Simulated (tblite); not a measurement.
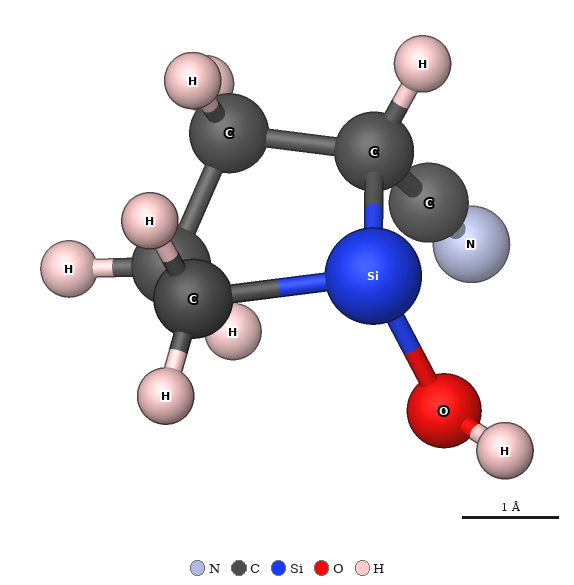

The structure as given in the input (ball-and-stick view, seen at a tilt).

**Run report: C5H8NOSi, geometry relaxation**

The run: geometry relaxation of C5H8NOSi, multiplicity 2. Method and program: GFN2-xTB geometry optimisation, gas phase (tblite 0.8.0).

It belongs to a series of runs on one base structure; here: H removed from Si.

**The input**
```
{"job": {"kind": "relax", "xc": "GFN2-xTB", "basis": "xTB"}, "charge": 0, "multiplicity": 2}
N      0.611100     2.768400    -1.215000
C      0.320700     2.045300    -0.367300
C     -0.029800     1.097400     0.716900
C     -1.288700     0.328500     0.288700
C     -0.815500    -0.707200    -0.709800
C      0.013100    -1.626900     0.158900
Si     1.197200    -0.308800     0.817800
O      2.393200     0.023800    -0.390200
H     -0.144600     1.597200     1.683900
H     -1.619200    -0.274100     1.195300
H     -2.077500     0.978100    -0.099800
H     -1.644900    -1.223100    -1.222900
H     -0.119600    -0.179500    -1.419800
H      0.533300    -2.414200    -0.386200
H     -0.637100    -1.955900     0.985000
H      3.300700    -0.140000    -0.046900
```

The first line tells a small driver script what to run in tblite; the rest is the geometry in Å.

Command:
```bash
OMP_NUM_THREADS=1 python <driver script> task.json out
```

**What the program printed**
```
step      E/eV     max force
  0    -637.34728    2.667
  1    -637.60449    1.122
  2    -637.69416    1.621
  3    -637.70429    3.343
  4    -637.78544    0.743
  5    -637.83303    0.580
  6    -637.86032    0.672
  7    -637.87837    0.408
  8    -637.89853    0.349
  9    -637.91377    0.368
 10    -637.92663    0.307
 11    -637.93796    0.273
 12    -637.95043    0.286
 13    -637.96202    0.280
 14    -637.97168    0.259
 15    -637.97915    0.233
 16    -637.98579    0.207
 17    -637.99272    0.253
 18    -637.99960    0.275
 19    -638.00545    0.286
 20    -638.01000    0.214
 21    -638.01391    0.139
 22    -638.01705    0.142
 23    -638.01910    0.099
 24    -638.02021    0.079
 25    -638.02114    0.084
 26    -638.02223    0.100
 27    -638.02319    0.080
 28    -638.02399    0.067
 29    -638.02492    0.083
 30    -638.02620    0.112
 31    -638.02759    0.127
 32    -638.02865    0.092
 33    -638.02925    0.071
 34    -638.02966    0.051
 35    -638.03019    0.080
 36    -638.03073    0.069
 37    -638.03112    0.040
 38    -638.03135    0.034
 39    -638.03156    0.040
 40    -638.03180    0.045
 41    -638.03208    0.041
 42    -638.03235    0.044
 43    -638.03270    0.054
 44    -638.03331    0.075
 45    -638.03452    0.138
 46    -638.03608    0.312
 47    -638.03928    0.300
 48    -638.04162    0.702
 49    -638.04925    0.426
 50    -638.05573    0.210
 51    -638.06105    0.672
 52    -638.06522    0.418
 53    -638.06917    0.205
 54    -638.07233    0.276
 55    -638.07432    0.210
 56    -638.07869    0.128
 57    -638.08285    0.095
 58    -638.08458    0.256
 59    -638.08619    0.136
 60    -638.08760    0.114
 61    -638.09030    0.213
 62    -638.09187    0.208
 63    -638.09522    0.218
 64    -638.09929    0.173
 65    -638.09996    0.757
 66    -638.10859    0.213
 67    -638.11262    0.158
 68    -638.11328    0.796
 69    -638.11988    0.203
 70    -638.12258    0.164
 71    -638.12818    0.309
 72    -638.13011    0.123
 73    -638.13251    0.121
 74    -638.13640    0.130
 75    -638.13963    0.139
 76    -638.14254    0.273
 77    -638.14525    0.179
 78    -638.14872    0.291
 79    -638.15245    0.300
 80    -638.15533    0.311
 81    -638.15864    0.256
 82    -638.16140    0.235
 83    -638.16338    0.163
 84    -638.16436    0.185
 85    -638.16567    0.222
 86    -638.16721    0.144
 87    -638.16901    0.144
 88    -638.17033    0.163
 89    -638.17133    0.167
 90    -638.17244    0.150
 91    -638.17356    0.132
 92    -638.17467    0.104
 93    -638.17585    0.129
 94    -638.17725    0.140
 95    -638.17860    0.209
 96    -638.18035    0.124
 97    -638.18194    0.078
 98    -638.18276    0.101
 99    -638.18345    0.091
100    -638.18400    0.079
101    -638.18438    0.057
102    -638.18470    0.047
103    -638.18503    0.037
104    -638.18527    0.036
105    -638.18535    0.050
106    -638.18544    0.021
107    -638.18549    0.020
108    -638.18557    0.018
109    -638.18561    0.014
110    -638.18565    0.015
111    -638.18566    0.009
```

**Trajectory as extended XYZ (Å, eV, eV/Å), 7 of the 112 frames kept, from step=0 to step=111**
```
16
Properties=species:S:1:pos:R:3:forces:R:3 step=0 energy=-637.34728
N     0.6111    2.7684   -1.2150   -0.3180  -0.6590   0.7240
C     0.3207    2.0453   -0.3673   -0.0130  -0.1400   0.7330
C    -0.0298    1.0974    0.7169   -0.5270   1.6140  -1.0340
C    -1.2887    0.3285    0.2887   -0.3300  -0.3280   0.9190
C    -0.8155   -0.7072   -0.7098    0.2660   0.3340  -0.6590
C     0.0131   -1.6269    0.1589    0.2300  -0.2320   0.1290
Si    1.1972   -0.3088    0.8178    2.5210  -0.2530  -0.8330
O     2.3932    0.0238   -0.3902    0.2410  -0.7070   1.9900
H    -0.1446    1.5972    1.6839   -0.1690   0.3440  -0.3710
H    -1.6192   -0.2741    1.1953   -0.3060   1.0920  -0.8610
H    -2.0775    0.9781   -0.0998    0.0460  -0.0720   0.2310
H    -1.6449   -1.2231   -1.2229    0.3880   0.2610   0.0590
H    -0.1196   -0.1795   -1.4198   -0.9700  -0.6670   0.0370
H     0.5333   -2.4142   -0.3862   -0.3990  -0.1710   0.2290
H    -0.6371   -1.9559    0.9850    0.4240  -0.6950  -0.5220
H     3.3007   -0.1400   -0.0469   -1.0830   0.2800  -0.7710
16
Properties=species:S:1:pos:R:3:forces:R:3 step=18 energy=-637.99960
N     0.6386    2.7672   -1.1283    0.0640   0.1200  -0.1020
C     0.3467    2.0471   -0.2880    0.0700  -0.1350   0.0810
C    -0.0322    1.1160    0.7250   -0.1910   0.1140  -0.0090
C    -1.3064    0.3805    0.2760    0.0160   0.0460  -0.0350
C    -0.8738   -0.7502   -0.6493   -0.0380   0.0230   0.0380
C     0.0933   -1.6315    0.1381   -0.0040  -0.0030  -0.0730
Si    1.2786   -0.3197    0.8994   -0.1970  -0.1270  -0.1430
O     2.4467   -0.0484   -0.2046    0.0000   0.0520  -0.0860
H    -0.2210    1.6800    1.6368    0.0530   0.0300   0.1460
H    -1.8221   -0.0366    1.1471    0.0400   0.0650  -0.0370
H    -1.9874    1.0676   -0.2365    0.0140  -0.0420   0.0690
H    -1.7400   -1.3081   -1.0155    0.0680  -0.0240   0.0290
H    -0.3542   -0.3109   -1.5061   -0.0670  -0.0840  -0.0290
H     0.5966   -2.3320   -0.5247    0.0650  -0.0350   0.0590
H    -0.4634   -2.2066    0.8788    0.0820   0.0050  -0.0090
H     3.3925   -0.1056   -0.1597    0.0250  -0.0020   0.1020
16
Properties=species:S:1:pos:R:3:forces:R:3 step=37 energy=-638.03112
N     0.7487    2.8078   -1.0824    0.0040   0.0060  -0.0330
C     0.3913    2.0642   -0.2874   -0.0140   0.0060   0.0190
C    -0.0400    1.1275    0.6983   -0.0230   0.0000  -0.0110
C    -1.3162    0.3944    0.2583   -0.0050  -0.0220   0.0130
C    -0.9356   -0.7856   -0.6339    0.0070  -0.0050  -0.0050
C     0.1045   -1.6369    0.0934    0.0050   0.0070   0.0070
Si    1.2667   -0.3145    0.8472   -0.0330  -0.0170  -0.0150
O     2.4848   -0.0145   -0.2012    0.0050  -0.0270   0.0110
H    -0.2112    1.6727    1.6290    0.0270   0.0040  -0.0040
H    -1.8281    0.0187    1.1474   -0.0110   0.0020   0.0260
H    -1.9979    1.0705   -0.2649    0.0330  -0.0050   0.0180
H    -1.8213   -1.3714   -0.8888   -0.0070  -0.0010  -0.0070
H    -0.5046   -0.4018   -1.5609    0.0040   0.0070  -0.0280
H     0.6144   -2.3102   -0.5936    0.0040   0.0200   0.0100
H    -0.3803   -2.2490    0.8533   -0.0090   0.0000  -0.0100
H     3.4171   -0.0630   -0.0253    0.0120   0.0240   0.0080
16
Properties=species:S:1:pos:R:3:forces:R:3 step=56 energy=-638.07869
N     0.6991    2.7557   -1.1696    0.0690  -0.0690   0.0450
C     0.3893    2.0342   -0.3334   -0.0140   0.0740  -0.0980
C    -0.0147    1.1255    0.6862    0.0050   0.0130   0.0110
C    -1.3087    0.4036    0.2844   -0.0140  -0.0510   0.0050
C    -0.9552   -0.7631   -0.6331    0.0190  -0.0570  -0.0440
C     0.0973   -1.6332    0.0520    0.0060  -0.0190   0.0410
Si    1.2598   -0.3578    0.8609   -0.0210   0.0000   0.0280
O     2.5841   -0.3156   -0.0978    0.0250   0.0840   0.0930
H    -0.1716    1.6992    1.6014    0.0740  -0.0080   0.0430
H    -1.7956    0.0208    1.1841    0.0110  -0.0030   0.0340
H    -2.0035    1.0864   -0.2108    0.0220   0.0180   0.0070
H    -1.8494   -1.3444   -0.8676    0.0050   0.0250  -0.0680
H    -0.5421   -0.3625   -1.5640   -0.0640  -0.0470   0.0140
H     0.6151   -2.2721   -0.6608   -0.0120   0.0180   0.0020
H    -0.3736   -2.2801    0.7923   -0.0200  -0.0020  -0.0370
H     3.3621    0.2124    0.0645   -0.0900   0.0240  -0.0760
16
Properties=species:S:1:pos:R:3:forces:R:3 step=74 energy=-638.13640
N     0.9948    2.5196   -1.2079    0.0230  -0.0530   0.0350
C     0.5290    1.9043   -0.3583   -0.0500   0.0090  -0.0160
C     0.0171    1.0969    0.6977    0.0080  -0.0440   0.0410
C    -1.2907    0.3985    0.3175   -0.0330   0.0100  -0.0330
C    -0.9696   -0.7566   -0.6319   -0.0200   0.0070  -0.0020
C     0.0668   -1.6704    0.0251    0.0120   0.0910   0.0130
Si    1.2069   -0.4343    0.9544   -0.0080   0.0140  -0.0680
O     2.6028   -0.2243    0.1424    0.1220  -0.0100   0.0440
H    -0.1152    1.7316    1.5739   -0.0020   0.0010   0.0630
H    -1.7486    0.0080    1.2296   -0.0050  -0.0370  -0.0140
H    -1.9967    1.0951   -0.1376   -0.0080   0.0340  -0.0670
H    -1.8830   -1.3015   -0.8770    0.0080  -0.0430  -0.0170
H    -0.5616   -0.3534   -1.5615   -0.0070   0.0580  -0.0010
H     0.6272   -2.2454   -0.7116   -0.0670   0.0130   0.0090
H    -0.4389   -2.3773    0.6811    0.0930   0.0100   0.0630
H     2.9522    0.6184   -0.1470   -0.0660  -0.0610  -0.0480
16
Properties=species:S:1:pos:R:3:forces:R:3 step=92 energy=-638.17467
N     1.1090    2.3867   -1.1513   -0.0170   0.0690  -0.0240
C     0.5438    1.8721   -0.2942    0.0310   0.0150   0.0210
C    -0.0206    1.0884    0.7485    0.0610  -0.0290   0.0130
C    -1.3160    0.4052    0.3033    0.0110   0.0180   0.0020
C    -0.9561   -0.7406   -0.6417    0.0020  -0.0150   0.0260
C     0.0789   -1.6392    0.0348    0.0190  -0.0250   0.0190
Si    1.2291   -0.4096    0.9573   -0.0120  -0.0260  -0.0430
O     2.6569   -0.1460    0.2287   -0.0040   0.0410   0.0440
H    -0.1681    1.6948    1.6419    0.0030   0.0430  -0.0400
H    -1.8266    0.0179    1.1872   -0.0020  -0.0590  -0.0060
H    -1.9876    1.1099   -0.1919    0.0050   0.0380   0.0010
H    -1.8525   -1.3032   -0.9089    0.0140  -0.0100  -0.0400
H    -0.5296   -0.3202   -1.5564   -0.0360   0.0030  -0.0060
H     0.6159   -2.2474   -0.6918   -0.0050   0.0210  -0.0020
H    -0.4211   -2.3230    0.7187    0.0060  -0.0140   0.0270
H     2.8371    0.5630   -0.3958   -0.0770  -0.0690   0.0090
16
Properties=species:S:1:pos:R:3:forces:R:3 step=111 energy=-638.18566
N     1.0553    2.4797   -1.1277    0.0040   0.0030  -0.0080
C     0.5386    1.9066   -0.2780    0.0050  -0.0010   0.0000
C    -0.0115    1.0909    0.7508    0.0000   0.0030  -0.0030
C    -1.3046    0.4093    0.2899   -0.0030  -0.0020   0.0020
C    -0.9382   -0.7388   -0.6505   -0.0040  -0.0010   0.0010
C     0.0798   -1.6427    0.0463   -0.0020   0.0040  -0.0020
Si    1.2190   -0.4132    0.9797    0.0020   0.0020   0.0000
O     2.6634   -0.1443    0.2921    0.0010  -0.0020   0.0000
H    -0.1721    1.6996    1.6409   -0.0030  -0.0020   0.0030
H    -1.8235    0.0122    1.1652   -0.0030  -0.0030   0.0020
H    -1.9688    1.1201   -0.2075    0.0000  -0.0020   0.0020
H    -1.8311   -1.2979   -0.9365   -0.0030   0.0010  -0.0040
H    -0.4995   -0.3208   -1.5608    0.0010  -0.0010   0.0060
H     0.6227   -2.2561   -0.6713    0.0010   0.0030   0.0030
H    -0.4350   -2.3208    0.7260    0.0040  -0.0020  -0.0040
H     2.7981    0.4252   -0.4699    0.0010  -0.0020   0.0010
```

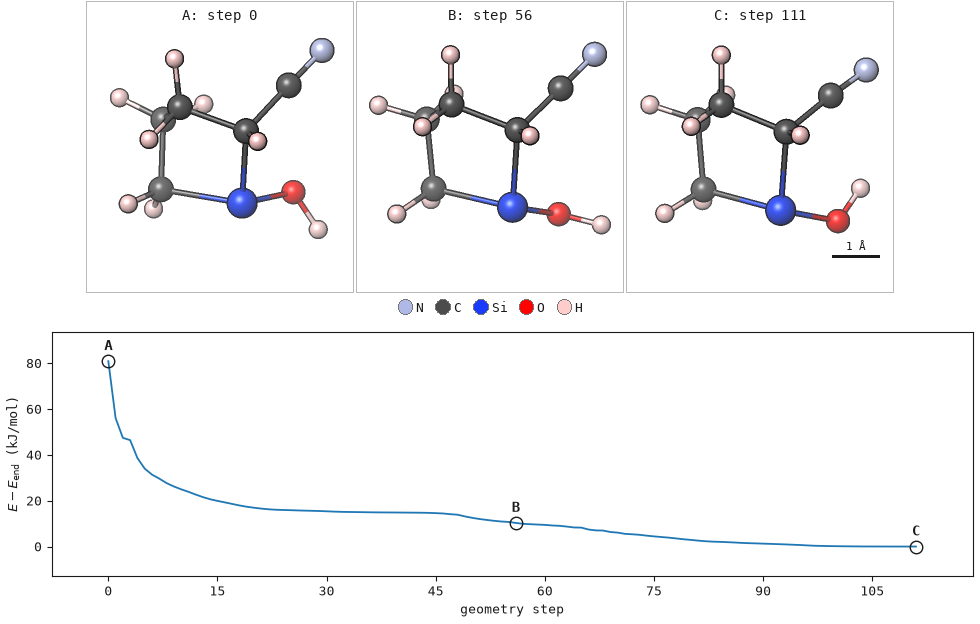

Frames of the relaxation (ball-and-stick view, seen at a tilt) above the curves, on which the letters mark them (steps are counted from 0).

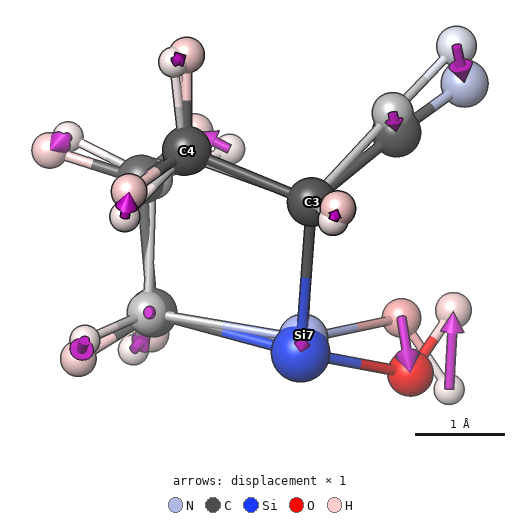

Start (faint) and end (solid) with the displacements as pink arrows, at true length (ball-and-stick view, seen at a tilt). The two geometries are laid on each other by the best rigid fit. The energy falls by 80.9 kJ/mol in 111 geometry steps. The largest force component goes from 2.5 to 0.008 eV/Å. The atom that moves furthest after the best rigid fit is H16 (0.90 Å). By element the largest moves are H 0.90 Å, O 0.74 Å, N 0.50 Å, C 0.24 Å, Si 0.18 Å. Among the contacts that change: Si7–O8 1.732 → 1.622 Å, C3–Si7 1.869 → 1.957 Å, C2–C3 1.482 → 1.424 Å, C4–H10 1.138 → 1.092 Å. Among the angles that change: Si7–O8–H16 111.2° → 124.0°, H14–C6–H15 116.2° → 107.2°, C5–C6–Si7 96.9° → 103.8°. (Atoms are counted from 1 in the order of the input.)

**Results in brief**

| quantity | value |
| --- | --- |
| outcome | converged |
| total energy | −638.1857 eV |
| hardware | 1 CPU thread, shared host |
| wall time | 0.68 s |
| peak memory | 0.18 GiB |

Hardware used: one thread of Arm Neoverse V2. The machine was shared with other jobs.
